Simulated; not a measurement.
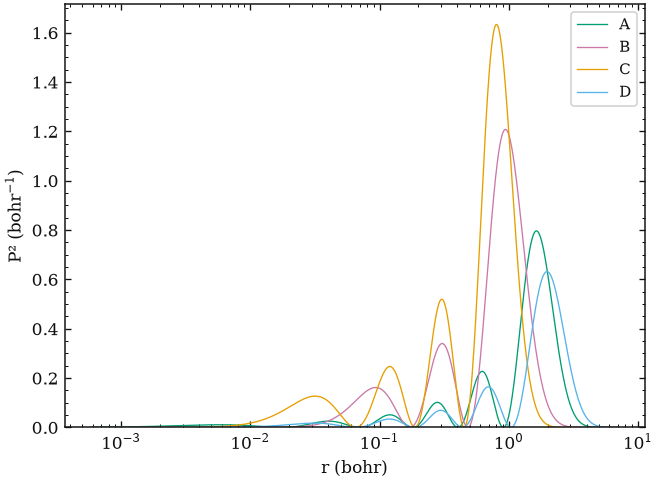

**Figure 1.** The radial probability densities P² of 5d up, 5p up, 6s up and 6p up. A is 6s up; B is 5d up; C is 5p up; D is 6p up. 5p up: outer maximum at 0.803 bohr, ⟨r⟩ = 0.875 bohr, 3 nodes, eigenvalue −153.1 eV; 5d up: outer maximum at 0.942 bohr, ⟨r⟩ = 1.09 bohr, 2 nodes, eigenvalue −72.4 eV; 6s up: outer maximum at 1.64 bohr, ⟨r⟩ = 1.81 bohr, 5 nodes, eigenvalue −48.6 eV; 6p up: outer maximum at 1.98 bohr, ⟨r⟩ = 2.21 bohr, 4 nodes, eigenvalue −32.9 eV.

Run report: Rn³⁺, atomic calculation

- system: Rn³⁺ (Z = 86, 83 electrons) in the configuration [Xe] 4f14 5d10 6s2 6p3 (high spin).
- method: scalar-relativistic Kohn-Sham, Slater X-alpha with alpha = 0.553, spin-polarised, spherical densities, finite nucleus (the in-house radial solver)

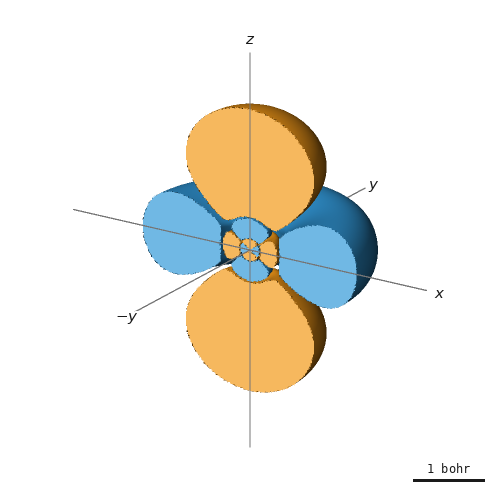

**Figure 2.** One occupied orbital of up spin is shown. The surface of constant |ψ| that holds about 95 % of the electron is drawn, orange where ψ is positive and blue where it is negative, with the half in front of the xz plane cut away and the cut face painted. The radial function comes from the spherical calculation and is multiplied by a real spherical harmonic; the overall sign is chosen so that the largest lobe of P(r) is positive; at the scalar-relativistic level it is the large component. It is 5d(z²) of up spin. It has two nodal cones about z and 2 radial nodes, at r = 0.172 and 0.482 bohr. The outermost maximum of P² lies at 0.942 bohr, ⟨r⟩ = 1.09 bohr, 90 % of the charge lies within 1.61 bohr, and the eigenvalue is −72.4 eV, with 5 electrons in the shell for this spin.

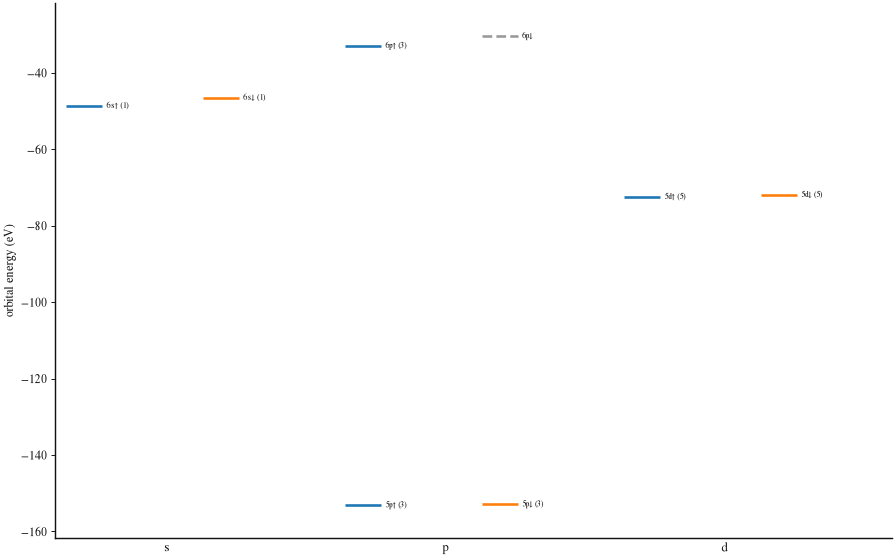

**Figure 3.** The outer levels are drawn by angular momentum (occupations in brackets, up spins at the left of each column and down spins at the right, empty levels dashed). The highest occupied level is 6p up at −32.9 eV. From the top down the occupied levels run 6p up (−32.9 eV), 6s down (−46.5 eV), 6s up (−48.6 eV), 5d down (−71.9 eV), 5d up (−72.4 eV), 5p down (−152.9 eV), 5p up (−153.1 eV). The lowest empty level drawn is 6p down at −30.4 eV. The largest exchange splitting (down less up) among the shells drawn in both spins is that of 6p, 2.55 eV.

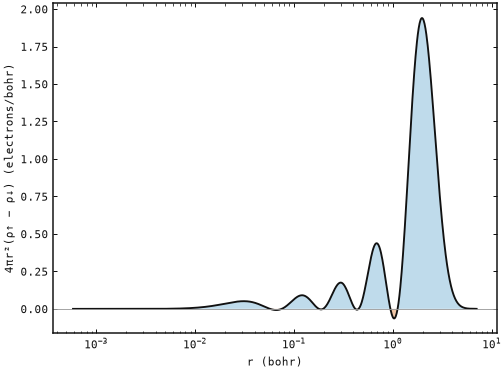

**Figure 4.** The radial spin density. The curve integrates to 3 unpaired electrons, held by 6p (+3). Its largest value, 1.94 electrons/bohr, lies near r = 2.0 bohr. Regions of the opposite sign hold 0.0075 electrons in all, from the polarisation of filled shells.

These pictures come from the run below.

## Input file
```
Z 86
configuration [Hg] 6p3
relativity scalar-relativistic
functional xalpha 0.553
spin polarised
nucleus finite rms 5.6915 fm
c 137.035999084
```

Energies in input and log are in hartree, lengths in bohr (the nuclear radius in fm).

## Output
```
1s      1   1.0000       -3614.06305788
2s      1   1.0000        -658.14416350
2p      1   3.0000        -558.50200554
3s      1   1.0000        -161.87977044
3p      1   3.0000        -133.71354977
3d      1   5.0000        -106.58838693
4s      1   1.0000         -39.18168634
4p      1   3.0000         -29.96726584
4d      1   5.0000         -19.82106725
4f      1   7.0000          -8.76299765
5s      1   1.0000          -8.32028979
5p      1   3.0000          -5.62750461
5d      1   5.0000          -2.66188573
6s      1   1.0000          -1.78627331
6p      1   3.0000          -1.20947408
1s      2   1.0000       -3614.06050308
2s      2   1.0000        -658.14290620
2p      2   3.0000        -558.50015821
3s      2   1.0000        -161.87815804
3p      2   3.0000        -133.71178682
3d      2   5.0000        -106.58676511
4s      2   1.0000         -39.17909001
4p      2   3.0000         -29.96443915
4d      2   5.0000         -19.81795330
4f      2   7.0000          -8.75963562
5s      2   1.0000          -8.31291981
5p      2   3.0000          -5.61864309
5d      2   5.0000          -2.64257693
6s      2   1.0000          -1.70838837
6p      2   0.0000          -1.11571607
Etot -23455.934114480708
Ekin 26877.77646322763
Encl -58820.18389150848
Eh 8815.134568136986
Exc -328.6612543368425
err 7.349027856088933e-09
it 15
```

## Orbitals

```csv
orbital,occupation,energy (eV),⟨r⟩ (bohr),outer maximum (bohr)
1s up,1,−98343.7,0.01506,0.00914
1s down,1,−98343.6,0.01506,0.00914
2s up,1,−17909.0,0.06336,0.0535
2s down,1,−17909.0,0.06336,0.0535
2p up,3,−15197.6,0.05808,0.0450
2p down,3,−15197.6,0.05808,0.0450
3s up,1,−4405.0,0.1636,0.151
3s down,1,−4404.9,0.1636,0.151
3p up,3,−3638.5,0.1663,0.152
3p down,3,−3638.5,0.1663,0.152
3d up,5,−2900.4,0.1509,0.124
3d down,5,−2900.4,0.1509,0.124
4s up,1,−1066.2,0.3578,0.338
4s down,1,−1066.1,0.3578,0.338
4p up,3,−815.451,0.3831,0.359
4p down,3,−815.374,0.3830,0.359
4d up,5,−539.359,0.4005,0.363
4d down,5,−539.274,0.4005,0.363
4f up,7,−238.453,0.4098,0.322
4f down,7,−238.362,0.4097,0.322
5s up,1,−226.407,0.7715,0.721
5s down,1,−226.206,0.7713,0.721
5p up,3,−153.132,0.8751,0.803
5p down,3,−152.891,0.8741,0.803
5d up,5,−72.434,1.086,0.942
5d down,5,−71.908,1.078,0.941
6s up,1,−48.607,1.806,1.64
6s down,1,−46.488,1.786,1.62
6p up,3,−32.911,2.208,1.98
6p down,0,−30.360,2.203,1.96
```

## Slater integrals of the outer shells (hartree)

| integral | value |
| --- | --- |
| F0(6p,6p) | 0.4076 |
| F2(6p,6p) | 0.2245 |
| F0(6p,6s) | 0.4439 |
| G1(6p,6s) | 0.2795 |
| F0(6p,5d) | 0.4958 |
| F2(6p,5d) | 0.1651 |
| G1(6p,5d) | 0.0576 |
| G3(6p,5d) | 0.0519 |

## Key numbers

| quantity | value |
| --- | --- |
| outcome | converged |
| total energy | −23455.9341 hartree |
| kinetic energy | 26877.7765 hartree |
| electron–nucleus energy | −58820.1839 hartree |
| Hartree energy | 8815.1346 hartree |
| exchange–correlation energy | −328.661254 hartree |
| radius at density 0.001 e/bohr³ | 3.84 bohr |
| SCF iterations | 15 |
| hardware | 1 CPU thread, shared host |

Run time: the run behind this took 0.36 s of wall time on one thread (processor not recorded).
